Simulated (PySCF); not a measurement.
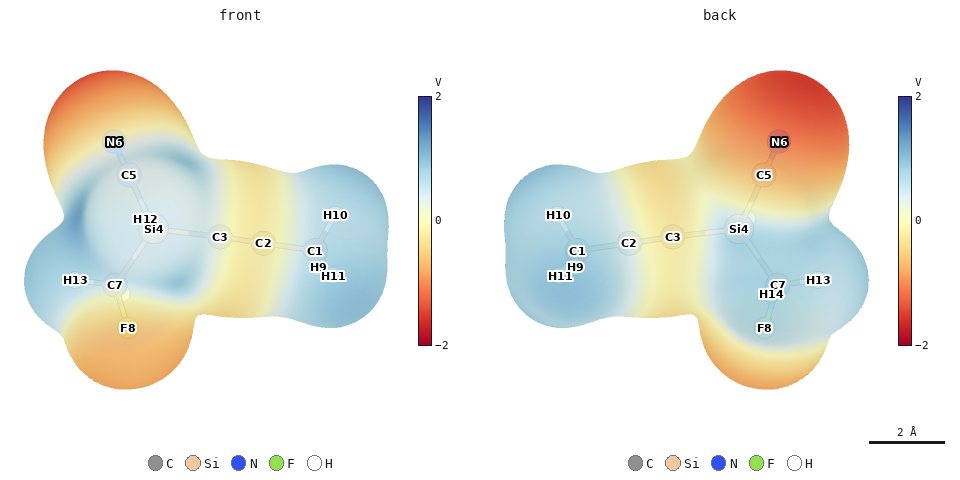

Figure. C5H6FNSi. The molecular electrostatic potential painted on the density surface at 0.001 e/bohr³, seen from the front and from behind; the colour scale runs from red (negative) to blue (positive).

Geometry: GFN2-xTB.

All numbers below come from B3LYP/def2-SVPD, SCF density, gas phase in PySCF.

The calculation's input:

```
{"job": {"kind": "uv", "xc": "B3LYP", "basis": "def2-SVPD", "nstates": 8, "ntriplets": 3}, "charge": 0, "multiplicity": 1}
C      3.116257    -0.482311     0.181572
C      1.723146    -0.113201     0.191619
C      0.557980     0.201658     0.192618
Si    -1.226611     0.638412     0.219632
C     -1.483181     2.007815    -1.032261
N     -1.637152     2.851753    -1.790782
C     -2.278494    -0.819978    -0.461445
F     -2.230425    -1.893149     0.406245
H      3.343885    -1.047425    -0.721888
H      3.738610     0.411847     0.207050
H      3.341766    -1.098712     1.051407
H     -1.716344     1.086760     1.524187
H     -3.335506    -0.558503    -0.568980
H     -1.914608    -1.185438    -1.426119
```

Command:

```sh
OMP_NUM_THREADS=1 python probes_run.py task.json out
```

Q: Which sites attract a positive test charge, and which a negative one?

A: A positive charge is drawn to the negative regions and a negative charge to the positive ones. The most negative region (about −1.5 V) lies over N6, the most positive (about +1.1 V) over Si4. N6 is a likely acceptor of a hydrogen bond.

Q: How polar is the molecule by this calculation?

A: Its dipole moment is 3.37 D.

Run time: the TDDFT B3LYP/def2-SVPD run behind this (14 atoms in its input) took 77 s of wall time on one thread of Arm Neoverse N1, with a peak memory of 0.85 GiB. The host was shared, so the time is rough.
